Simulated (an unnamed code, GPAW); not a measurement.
# propane-1,3-dithiol between two Ir chains: relaxation, then transmission at several levels, part 4 of 4

Aim: the conductance of propane-1,3-dithiol between two Ir chains after relaxation, and whether geometry, basis or functional moves it most.

GPAW 26.7.0 and the unnamed code; unnamed-code plane waves; relaxation of the junction with the lead ends held; PAW set soft_1 (the session's first sound run).

So far, transmission at the Fermi level (one spin): step 4 (double-zeta polarised basis, PBE, GPAW) 0.0510; step 5 (basis szp(dzp), PBE, GPAW) 0.0528; step 6 (basis sz(dzp), PBE, GPAW) 0.0401; step 7 (RPBE) 0.0468; step 8 (the structure as built: geometry = "as built", PBE, GPAW) 0.439.

**11. Smearing 0.2: width = 0.2**

Smearing helps the SCF of a metal converge, but it blurs occupations at band edges near the Fermi level.

This step: GPAW LCAO, PAW setups; Landauer transmission from Green's functions with principal layers (ASE), zero bias (GPAW 26.7.0).

File run.py:

```python
import json
import numpy as np
from ase import Atoms
from ase.transport.calculators import TransportCalculator
from gpaw import GPAW, FermiDirac
from gpaw.lcao.tools import get_lcao_hamiltonian
from scipy.linalg import eigh

# The junction with lead layers at both ends, along the third cell vector
device = Atoms(
    ['Ir', 'Ir', 'Ir', 'Ir', 'Ir', 'Ir', 'Ir', 'Ir', 'S', 'H', 'H', 'C', 'H', 'C', 'H', 'C', 'H', 'H', 'S', 'Ir', 'Ir', 'Ir', 'Ir', 'Ir', 'Ir', 'Ir', 'Ir'],
    positions=[
        [6.00615, 6.26038, 1.15000],
        [6.00615, 6.26038, 3.45000],
        [6.00615, 6.26038, 5.75000],
        [6.00615, 6.26038, 8.05000],
        [6.00615, 6.26038, 10.35000],
        [6.00615, 6.26038, 12.65000],
        [6.88170, 4.51293, 13.82956],
        [6.27099, 4.06626, 15.95268],
        [7.43071, 3.06558, 17.46423],
        [6.97895, 5.01564, 18.89073],
        [8.69691, 4.53976, 18.90407],
        [7.66526, 4.16296, 18.95090],
        [6.39592, 2.94450, 20.21350],
        [7.42499, 3.33228, 20.21814],
        [8.09312, 2.45693, 20.22126],
        [7.65412, 4.16308, 21.48707],
        [8.68572, 4.53887, 21.54348],
        [6.96791, 5.01642, 21.54033],
        [7.40423, 3.06564, 22.97210],
        [6.25198, 4.07925, 24.48114],
        [6.86874, 4.50845, 26.60651],
        [6.00615, 6.26038, 27.78954],
        [6.00615, 6.26038, 30.08954],
        [6.00615, 6.26038, 32.38954],
        [6.00615, 6.26038, 34.68954],
        [6.00615, 6.26038, 36.98954],
        [6.00615, 6.26038, 39.28954]],
    cell=[[12.01229, 0.0, 0.0], [0.0, 12.52075, 0.0], [0.0, 0.0, 40.43954]],
    pbc=True)

# One principal layer of the lead: the first 5 atoms of the device
lead = Atoms(
    ['Ir', 'Ir', 'Ir', 'Ir', 'Ir'],
    positions=[
        [6.00615, 6.26038, 1.15000],
        [6.00615, 6.26038, 3.45000],
        [6.00615, 6.26038, 5.75000],
        [6.00615, 6.26038, 8.05000],
        [6.00615, 6.26038, 10.35000]],
    cell=[[12.01229, 0.0, 0.0], [0.0, 12.52075, 0.0], [0.0, 0.0, 11.5]],
    pbc=True)

settings = dict(mode='lcao', basis='dzp', xc='PBE', h=0.2,
                occupations=FermiDirac(0.2), maxiter=250,
                mixer=dict(beta=0.1, nmaxold=8, weight=100.0),
                convergence=dict(density=0.0001))
energies = np.arange(-2, 2 + 1e-9, 0.025)
eta = 0.0001
n1, n2 = 1, 1
# k and -k transmit alike, so half of the mesh across the current serves
mesh = [(i, j) for i in range(n1) for j in range(n2) if (i, j) <= (-i % n1, -j % n2)]
weights = np.array([1 if (i, j) == (-i % n1, -j % n2) else 2 for i, j in mesh]) / (n1 * n2)

# [... helper functions left out ...]
fermi_lead = ground_state(lead, (1, 1, 10), 'lead.txt')
fermi_device = ground_state(device, (1, 1, 2), 'device.txt')
# [... loop over the mesh left out, but for ...]
        # Shift the lead onto the potential of the device's first layer
        shift = ((H[:, 0, 0] - H0[:, 0, 0]) / S0[0, 0]).real.mean()
# [...]
kT = 8.617333e-5 * 300
bias = [0.1, 0.2, 0.5, 1.0, 1.5, 2.0]
# [... integrals and printing left out ...]
```

Command:

```sh
> OMP_NUM_THREADS=1 OPENBLAS_NUM_THREADS=1 python run.py
```

The log of the run:

```text
basis functions: device 527, principal layer 135
Fermi level: lead -4.5536 eV, device -4.1675 eV; lead shifted by -0.0125 eV
largest coupling past the next layer 1.48e-06 eV, largest misfit of the first layer 0.233 eV
  E-E_F (eV)   T (one spin)  [channel counts left out]
    -2.000    8.2821e-02
    -1.975    5.3317e-02
    -1.950    3.3486e-02
    -1.925    2.1513e-02
    -1.900    1.4675e-02
    -1.875    1.0839e-02
    -1.850    8.8137e-03
    -1.825    7.9736e-03
    -1.800    8.1421e-03
    -1.775    9.6599e-03
    -1.750    1.4017e-02
    -1.725    2.7483e-02
    -1.700    8.3610e-02
    -1.675    3.7417e-01
    -1.650    7.4007e-01
    -1.625    3.5984e-01
[...]
1.825    4.7572e-02
     1.850    5.4036e-02
     1.875    6.4740e-02
     1.900    1.1077e-01
     1.925    1.9235e-01
     1.950    1.9208e-01
     1.975    1.6667e-01
     2.000    1.3678e-01
conductance at 300 K: 0.046459 G0 a cell; thermopower -6.817 uV/K
current from the zero-bias T(E) at 0.1 V: 0.36727 uA
current from the zero-bias T(E) at 0.2 V: 0.79365 uA
current from the zero-bias T(E) at 0.5 V: 3.2891 uA
current from the zero-bias T(E) at 1.0 V: 7.0058 uA
current from the zero-bias T(E) at 1.5 V: 12.153 uA
current from the zero-bias T(E) at 2.0 V: 20.178 uA
```

Numbers from this step:

```yaml
conductance: 0.04646 G₀
largest_misfit_of_the_first_principal_layer: 0.2328 eV
shift_that_aligns_the_lead: -0.01251 eV
transmission_at_the_fermi_level_one_spin: 0.04486
```

One spin. Table of transmission, zone mean by energy, zero at the Fermi level:

| energy (eV) | transmission, zone mean |
| --- | --- |
| -2.000 | 0.0828 |
| -1.800 | 0.00814 |
| -1.650 | 0.740 |
| -1.600 | 0.0900 |
| -1.400 | 0.00376 |
| -1.200 | 0.0934 |
| -1.025 | 0.503 |
| -1.000 | 0.488 |
| -0.800 | 0.244 |
| -0.600 | 0.184 |
| -0.400 | 0.102 |
| -0.200 | 0.0654 |
| 0.000 | 0.0449 |
| 0.200 | 0.216 |
| 0.225 | 0.260 |
| 0.400 | 0.0420 |
| 0.600 | 0.0794 |
| 0.800 | 0.0786 |
| 1.000 | 0.0787 |
| 1.200 | 0.0495 |
| 1.400 | 0.0339 |
| 1.600 | 0.0309 |
| 1.800 | 0.0431 |
| 1.925 | 0.192 |
| 2.000 | 0.137 |

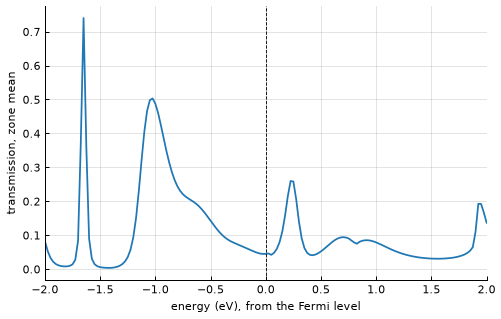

Transmission, zone mean, plotted against energy.

Not self-consistent under bias; the bias window is split evenly. Table of current through one cell, from the zero-bias transmission by bias:

| bias (V) | current through one cell, from the zero-bias transmission (μA) |
| --- | --- |
| 0.100 | 0.367 |
| 0.200 | 0.794 |
| 0.500 | 3.29 |
| 1.000 | 7.01 |
| 1.500 | 12.2 |
| 2.000 | 20.2 |

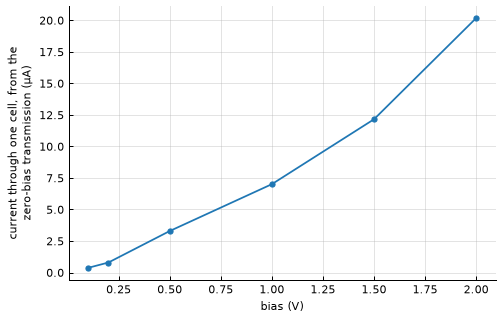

Current through one cell, from the zero-bias transmission, plotted against bias.

Transmission of the three most open eigenchannels against energy, zero at the Fermi level:

| energy (eV) | channel 1 | channel 2 | channel 3 |
| --- | --- | --- | --- |
| -2.000 | 0.0754 | 0.00712 | 3.2e-4 |
| -1.800 | 0.00697 | 0.00111 | 6.5e-5 |
| -1.600 | 0.0897 | 2.3e-4 | 7.0e-6 |
| -1.400 | 0.00369 | 6.1e-5 | 9.7e-6 |
| -1.200 | 0.0929 | 3.7e-4 | 6.1e-5 |
| -1.000 | 0.487 | 8.0e-4 | 9.9e-5 |
| -0.800 | 0.239 | 0.00500 | 7.7e-5 |
| -0.600 | 0.176 | 0.00754 | 8.6e-5 |
| -0.400 | 0.0942 | 0.00788 | 2.8e-4 |
| -0.200 | 0.0554 | 0.00943 | 5.5e-4 |
| 0.000 | 0.0406 | 0.00419 | 4.8e-5 |
| 0.200 | 0.211 | 0.00449 | 3.7e-7 |
| 0.400 | 0.0378 | 0.00416 | 2.5e-7 |
| 0.600 | 0.0793 | 1.8e-4 | 1.2e-7 |
| 0.800 | 0.0786 | 2.3e-5 | 2.2e-8 |
| 1.000 | 0.0787 | 6.8e-6 | 1.0e-8 |
| 1.200 | 0.0495 | 3.5e-6 | 5.9e-8 |
| 1.400 | 0.0339 | 2.7e-6 | 2.8e-7 |
| 1.600 | 0.0309 | 3.0e-6 | 1.2e-6 |
| 1.800 | 0.0431 | 8.1e-6 | 1.3e-6 |
| 2.000 | 0.137 | 6.8e-12 | 3.7e-12 |

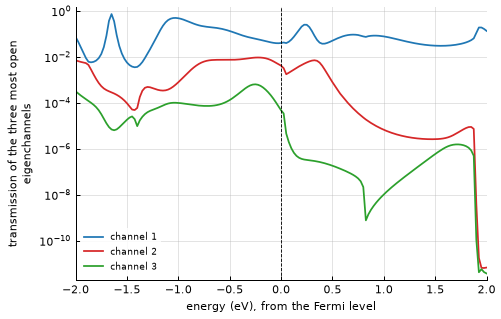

Transmission of the three most open eigenchannels, plotted against energy.

The conductance, 0.0465 G₀, lies 13 % below that of the dzp run.

**12. What came out**

| Item | Value |
| --- | --- |
| conductance | 0.0536 G₀ |
| transmission at the Fermi level, mean of the spins | 0.0510 |

**Reading.** In the dzp basis the junction conducts 0.0536 G₀ at 300 K, with T = 0.0510 a spin at the Fermi level; the szp basis reaches that conductance within 10 %. Relaxation moved atoms by up to 2.6 Å and took the conductance from 0.417 to 0.0536 G₀, as a ratio a larger change than the step from dzp to the minimal basis. At the Fermi level two eigenchannels carry the current (0.045 and 0.0060). Measured against the first run (dzp), the nearest curve is that of dzp-RPBE (r.m.s. 0.0094) and the farthest that of asbuilt (0.35). Moves of this size go well beyond a change of bond lengths: the free chain atoms or the scatterer took up a new arrangement, and the name in the title describes the start. The leads kept an estimated spacing and the cell its length, so the junction may be under some tension or compression. The run had no spin polarisation, so a magnetic state, which chains and small molecules with open shells often have, wasn't tested. Spin-orbit coupling is left out, which matters for the heavy atoms here. Semilocal functionals put molecular levels too near the Fermi level, so such conductances usually come out too high, and chain electrodes have a sharper density of states than real ones. An evenly spaced straight chain is an idealisation: free chains tend to dimerise, zigzag or, where a band edge lies near the Fermi level, turn magnetic. The currents use the zero-bias T(E) throughout, which holds only while the bias is small against the distance to the nearest feature. Within about eight thermal energies of the Fermi level ln T(E) bends sharply from one computed energy to the next, or the lead's channel count changes, so the thermal averages, above all the thermopower, rest on an interpolation that may be rough.

[Logs are printed without paths, hosts, clocks, repeated set-up lines and the standing remarks that a program may print on its own settings, such as how far it seeks lower states.]

[Hosts, paths, dates, database ids (printed as entryN), source tags and the programs' standing remarks are cut or masked in the printed files.]
